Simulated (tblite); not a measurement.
# C₃H₈N₂Si₂: saddle-point search

- system: C₃H₈N₂Si₂, SMILES N#C[Si@@H]1CN[SiH2]C1
- method: GFN2-xTB saddle search (eigenvector following) and harmonic vibrations, gas phase (tblite 0.8.0)

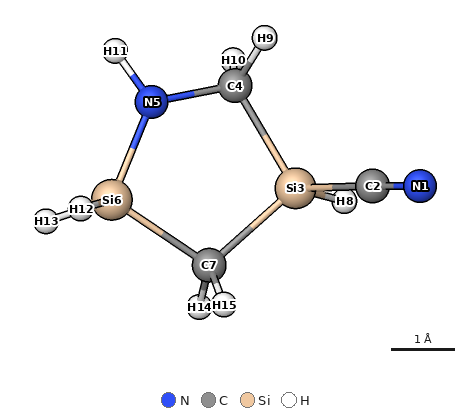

Figure 1. The starting structure (ball-and-stick view, seen at a tilt; atoms are numbered from 1 in the order of the input). Bond lengths as drawn: C–H 1.09 to 1.10 Å, C–N 1.15 to 1.45 Å, C–Si 1.87 to 1.91 Å, H–N 1.01 Å, H–Si 1.47 Å and N–Si 1.71 Å.

Results in brief

```json
{"quantity": "outcome", "value": "converged"}
{"quantity": "total energy", "value": "−537.5647 eV"}
{"quantity": "point group", "value": "C1"}
{"quantity": "hardware", "value": "1 CPU thread, shared host"}
{"quantity": "wall time", "value": "2.5 s"}
{"quantity": "peak memory", "value": "0.18 GiB"}
```

Input
```
{"job": {"xc": "GFN2-xTB", "basis": "xTB", "kind": "saddle"}, "charge": 0, "multiplicity": 1}
N      0.987847     3.479883     0.750935
C      0.792388     2.508791     0.174764
Si     0.513950     0.919417    -0.772818
C     -1.319514     0.401379    -0.605391
N     -1.381168    -0.740351     0.283978
Si    -0.007996    -1.614091     0.813270
C      1.383067    -0.523690     0.088482
H      0.887248     1.206051    -2.162931
H     -1.941023     1.212415    -0.210062
H     -1.734918     0.144234    -1.588432
H     -2.315924    -1.075499     0.449827
H      0.026125    -1.671891     2.278773
H      0.062167    -2.970909     0.249887
H      1.985509    -1.091135    -0.616615
H      2.062244    -0.184604     0.866332
```

The first line tells a small driver script what to run in tblite; the rest is the geometry in Å.

Launch command:
```bash
OMP_NUM_THREADS=1 python <driver script> task.json out
```

Log
```
step      E/eV     max force
  0    -537.56253   0.0171
  1    -537.56402   0.0493
  2    -537.56368   0.0116
  3    -537.56414   0.0239
  4    -537.56451   0.0465
  5    -537.56445   0.1358
  6    -537.56472   0.0024
lowest wavenumbers (cm-1): -60.5 16.6 98.5 136.9 287.7 329.3
```

Trajectory as extended XYZ (Å, eV, eV/Å), 7 frames, from step=0 to step=6
```
15
Properties=species:S:1:pos:R:3:forces:R:3 step=0 energy=-537.56253
N     0.9878    3.4799    0.7509   -0.0110  -0.0130  -0.0020
C     0.7924    2.5088    0.1748    0.0010   0.0010   0.0070
Si    0.5140    0.9194   -0.7728    0.0070   0.0060  -0.0110
C    -1.3195    0.4014   -0.6054   -0.0010   0.0020   0.0000
N    -1.3812   -0.7404    0.2840   -0.0030  -0.0030  -0.0070
Si   -0.0080   -1.6141    0.8133   -0.0070  -0.0010   0.0070
C     1.3831   -0.5237    0.0885    0.0010   0.0030   0.0080
H     0.8872    1.2061   -2.1629    0.0040  -0.0030  -0.0120
H    -1.9410    1.2124   -0.2101    0.0020   0.0070   0.0080
H    -1.7349    0.1442   -1.5884   -0.0070   0.0020  -0.0010
H    -2.3159   -1.0755    0.4498   -0.0020   0.0030   0.0100
H     0.0261   -1.6719    2.2788    0.0020   0.0030  -0.0120
H     0.0622   -2.9709    0.2499    0.0020  -0.0090  -0.0030
H     1.9855   -1.0911   -0.6166    0.0060  -0.0020   0.0010
H     2.0622   -0.1846    0.8663    0.0070   0.0050   0.0070
15
Properties=species:S:1:pos:R:3:forces:R:3 step=1 energy=-537.56402
N     0.9773    3.4990    0.6901   -0.0040  -0.0220  -0.0150
C     0.7960    2.5175    0.1267    0.0030   0.0140   0.0070
Si    0.5188    0.9060   -0.7838    0.0020   0.0020  -0.0030
C    -1.3206    0.4161   -0.5833   -0.0220   0.0040  -0.0040
N    -1.3803   -0.7570    0.2656   -0.0220   0.0250  -0.0220
Si   -0.0088   -1.6340    0.7913    0.0160  -0.0020   0.0010
C     1.3862   -0.5154    0.1161    0.0330  -0.0070   0.0050
H     0.8894    1.1470   -2.1842   -0.0040  -0.0030   0.0130
H    -1.9106    1.2281   -0.1387    0.0240  -0.0390  -0.0170
H    -1.7746    0.2029   -1.5613    0.0180   0.0090   0.0450
H    -2.3169   -1.0771    0.4510    0.0110   0.0010  -0.0010
H     0.0138   -1.7317    2.2551    0.0000   0.0000  -0.0120
H     0.0729   -2.9755    0.1913    0.0000   0.0100   0.0040
H     2.0350   -1.0715   -0.5585   -0.0270   0.0240   0.0310
H     2.0224   -0.1544    0.9226   -0.0270  -0.0160  -0.0340
15
Properties=species:S:1:pos:R:3:forces:R:3 step=2 energy=-537.56368
N     0.9651    3.4794    0.7337   -0.0020  -0.0070  -0.0050
C     0.7883    2.5067    0.1542    0.0030   0.0100   0.0050
Si    0.5194    0.9104   -0.7837   -0.0010  -0.0010   0.0000
C    -1.3177    0.4094   -0.5976    0.0040   0.0010   0.0000
N    -1.3794   -0.7460    0.2734   -0.0050  -0.0090   0.0040
Si   -0.0078   -1.6212    0.8030   -0.0040   0.0000   0.0000
C     1.3864   -0.5214    0.0986   -0.0070   0.0020  -0.0010
H     0.8931    1.1763   -2.1777    0.0010  -0.0010  -0.0040
H    -1.9200    1.2229   -0.1777   -0.0030   0.0070   0.0050
H    -1.7553    0.1735   -1.5760   -0.0040   0.0010  -0.0070
H    -2.3156   -1.0671    0.4583    0.0050   0.0020  -0.0010
H     0.0234   -1.6938    2.2673    0.0000  -0.0010   0.0030
H     0.0652   -2.9724    0.2259    0.0000  -0.0040  -0.0020
H     2.0095   -1.0860   -0.5902    0.0070  -0.0050  -0.0060
H     2.0457   -0.1708    0.8884    0.0050   0.0050   0.0090
15
Properties=species:S:1:pos:R:3:forces:R:3 step=3 energy=-537.56414
N     0.9756    3.4978    0.6920    0.0030   0.0140   0.0060
C     0.7951    2.5171    0.1279   -0.0030  -0.0180  -0.0120
Si    0.5189    0.9064   -0.7839    0.0030   0.0020  -0.0010
C    -1.3196    0.4145   -0.5847    0.0010   0.0000   0.0000
N    -1.3804   -0.7495    0.2752    0.0130   0.0010  -0.0010
Si   -0.0089   -1.6338    0.7902    0.0050  -0.0020   0.0010
C     1.3859   -0.5151    0.1158    0.0150  -0.0050   0.0040
H     0.8895    1.1483   -2.1837   -0.0020  -0.0020   0.0060
H    -1.9124    1.2277   -0.1502    0.0010  -0.0010   0.0010
H    -1.7689    0.1916   -1.5611    0.0000   0.0010   0.0020
H    -2.3163   -1.0691    0.4621   -0.0090  -0.0030   0.0010
H     0.0141   -1.7386    2.2532    0.0000   0.0000  -0.0110
H     0.0713   -2.9725    0.1833    0.0000   0.0090   0.0030
H     2.0346   -1.0706   -0.5580   -0.0130   0.0120   0.0160
H     2.0213   -0.1542    0.9220   -0.0140  -0.0080  -0.0160
15
Properties=species:S:1:pos:R:3:forces:R:3 step=4 energy=-537.56451
N     0.9876    3.5185    0.6492   -0.0060  -0.0400  -0.0230
C     0.8025    2.5279    0.1031    0.0050   0.0300   0.0150
Si    0.5184    0.9031   -0.7814    0.0010   0.0090   0.0000
C    -1.3215    0.4205   -0.5706   -0.0150  -0.0040   0.0020
N    -1.3813   -0.7617    0.2654   -0.0030   0.0270  -0.0200
Si   -0.0095   -1.6446    0.7802    0.0100  -0.0010   0.0010
C     1.3846   -0.5101    0.1318    0.0060  -0.0040   0.0010
H     0.8862    1.1222   -2.1859   -0.0020  -0.0020   0.0070
H    -1.9031    1.2301   -0.1123    0.0130  -0.0230  -0.0090
H    -1.7842    0.2210   -1.5464    0.0090   0.0040   0.0270
H    -2.3173   -1.0822    0.4505   -0.0050  -0.0020   0.0000
H     0.0056   -1.7699    2.2415    0.0000   0.0000  -0.0040
H     0.0797   -2.9741    0.1556    0.0000   0.0040   0.0010
H     2.0514   -1.0572   -0.5305   -0.0050   0.0060   0.0090
H     2.0009   -0.1435    0.9497   -0.0090  -0.0040  -0.0080
15
Properties=species:S:1:pos:R:3:forces:R:3 step=5 energy=-537.56445
N     1.0036    3.5235    0.6288    0.0010   0.0100   0.0030
C     0.8101    2.5315    0.0890   -0.0030  -0.0140  -0.0050
Si    0.5163    0.9012   -0.7813   -0.0070   0.0030  -0.0030
C    -1.3248    0.4272   -0.5595   -0.0670  -0.0270   0.0110
N    -1.3830   -0.7925    0.2257   -0.0020   0.1090  -0.0810
Si   -0.0089   -1.6470    0.7799    0.0000   0.0080  -0.0040
C     1.3829   -0.5073    0.1382    0.0000   0.0040  -0.0020
H     0.8803    1.1070   -2.1886   -0.0010  -0.0010   0.0040
H    -1.8911    1.2263   -0.0589    0.0450  -0.0850  -0.0390
H    -1.8068    0.2712   -1.5364    0.0360   0.0080   0.1020
H    -2.3186   -1.1162    0.4064   -0.0060   0.0000   0.0010
H     0.0025   -1.7542    2.2424    0.0000  -0.0010   0.0200
H     0.0893   -2.9818    0.1734    0.0000  -0.0150  -0.0070
H     2.0566   -1.0517   -0.5187    0.0010   0.0000  -0.0010
H     1.9916   -0.1372    0.9597    0.0000   0.0000   0.0010
15
Properties=species:S:1:pos:R:3:forces:R:3 step=6 energy=-537.56472
N     0.9941    3.5224    0.6345    0.0000  -0.0010  -0.0020
C     0.8057    2.5303    0.0930    0.0000   0.0010   0.0000
Si    0.5177    0.9016   -0.7819    0.0000   0.0000   0.0000
C    -1.3223    0.4227   -0.5651   -0.0010   0.0000   0.0000
N    -1.3818   -0.7665    0.2597    0.0000   0.0010  -0.0020
Si   -0.0095   -1.6479    0.7760    0.0010   0.0000   0.0000
C     1.3837   -0.5074    0.1377    0.0010   0.0000   0.0010
H     0.8835    1.1115   -2.1879    0.0000  -0.0010   0.0000
H    -1.8985    1.2295   -0.0968    0.0010  -0.0020   0.0000
H    -1.7909    0.2332   -1.5391    0.0000   0.0010   0.0020
H    -2.3178   -1.0873    0.4449    0.0000   0.0000   0.0000
H     0.0032   -1.7800    2.2366    0.0000  -0.0010  -0.0010
H     0.0833   -2.9740    0.1454    0.0000   0.0000   0.0000
H     2.0593   -1.0510   -0.5180   -0.0010   0.0010   0.0020
H     1.9903   -0.1371    0.9609   -0.0020   0.0000  -0.0010
```

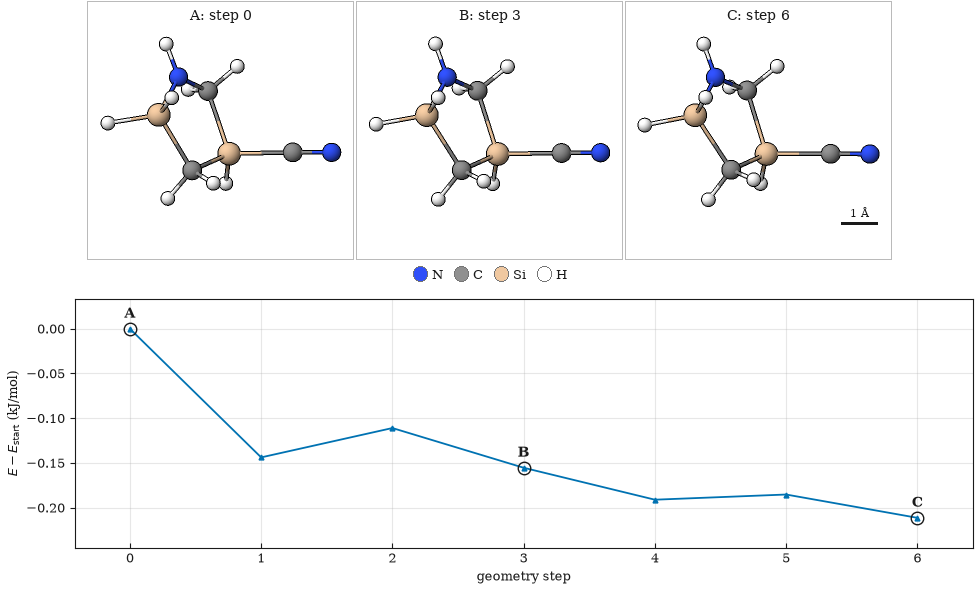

Figure 2. Frames of the saddle-point search (ball-and-stick view, seen at a tilt) above the curves, on which the letters mark them (steps are counted from 0).

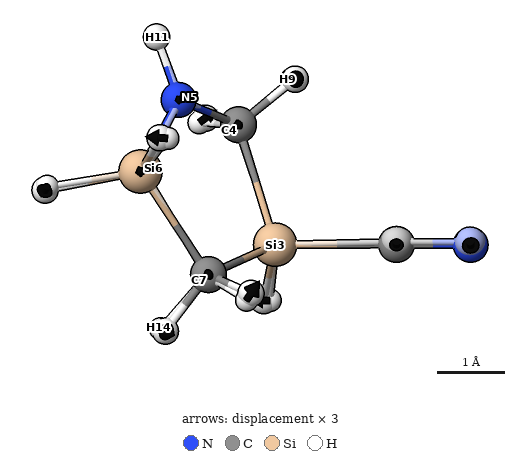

Figure 3. Start (faint) and end (solid) with the displacements as black arrows, magnified 3 times (ball-and-stick view, seen at a tilt). The two geometries are laid on each other by the best rigid fit. After 6 geometry steps the energy has fallen by 0.21 kJ/mol. Largest force component: 0.013 eV/Å at the start, 0.002 eV/Å at the end. The largest moves after the best rigid fit, 0.13 Å, are those of H14 and H15. Largest moves by element: H 0.13 Å, N 0.12 Å, C 0.09 Å, Si 0.05 Å. (Atoms are counted from 1 in the order of the input.)

Hardware: one thread of Intel Xeon 6975P-C. The machine was shared with other jobs.
